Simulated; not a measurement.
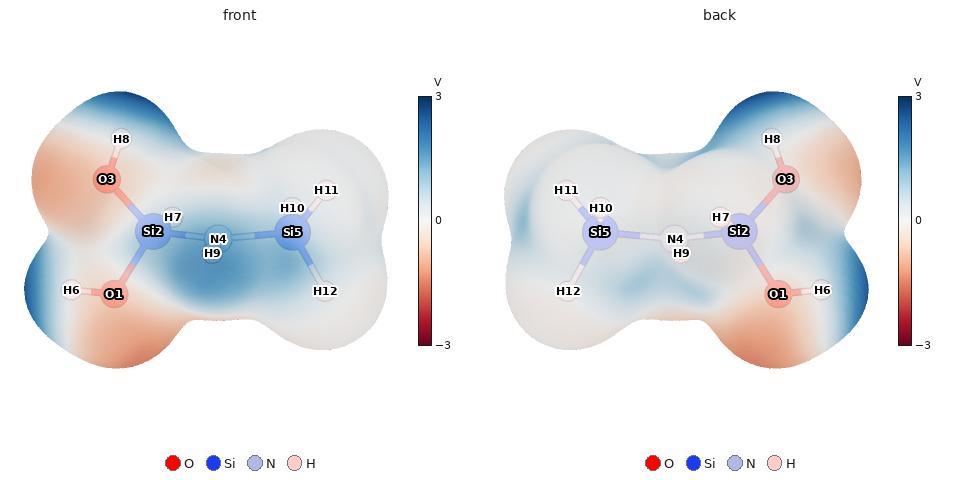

Figure. H7NO2Si2. The molecular electrostatic potential painted on the density surface at 0.002 e/bohr³, seen from the front and from behind; red is negative and blue positive.

Geometry: PBE0-D4/def2-TZVP.

The calculation used an electronic-structure code, RKS PBE0-D4/def2-TZVPP.

The calculation's input:

```
crystal:
  periodic: [false, false, false]
  atoms:
    - {symbol: O, position_ang: [-1.167173, 1.751922, 1.101421]}
    - {symbol: Si, position_ang: [0.063702, 0.710818, 0.824579]}
    - {symbol: O, position_ang: [0.466150, 0.164472, 2.323097]}
    - {symbol: N, position_ang: [-0.464879, -0.509476, -0.247331]}
    - {symbol: Si, position_ang: [0.168640, -0.960993, -1.789812]}
    - {symbol: H, position_ang: [-1.187053, 2.159184, 1.968993]}
    - {symbol: H, position_ang: [1.229063, 1.354657, 0.175768]}
    - {symbol: H, position_ang: [1.182240, -0.468355, 2.387046]}
    - {symbol: H, position_ang: [-1.324155, -0.970708, 0.024603]}
    - {symbol: H, position_ang: [1.456894, -0.248367, -1.972657]}
    - {symbol: H, position_ang: [0.403954, -2.429385, -1.855357]}
    - {symbol: H, position_ang: [-0.750382, -0.608971, -2.906250]}
basis:
  gaussian: {orbitals: def2-TZVPP}
hamiltonian: {xc: pbe0, dispersion: d4}
output: {orbitals: {seedname: orbitals}}
```

Launched as:

```sh
dft run in.yaml --threads 4 --pin off --events-out ev --progress --plain --max-ram 10444MiB
```

Q: Describe the electrostatic potential map.

A: The most negative region (about −1.4 V) lies over O1, the most positive (about +2.6 V) over H8. O1 is a likely acceptor of a hydrogen bond.

The PBE0-D4/def2-TZVPP single point behind this (12 atoms in its input) needed 2.7 s of wall time on 4 threads of AMD EPYC 7R13. The host was shared, so the time is rough. The program was a development build.
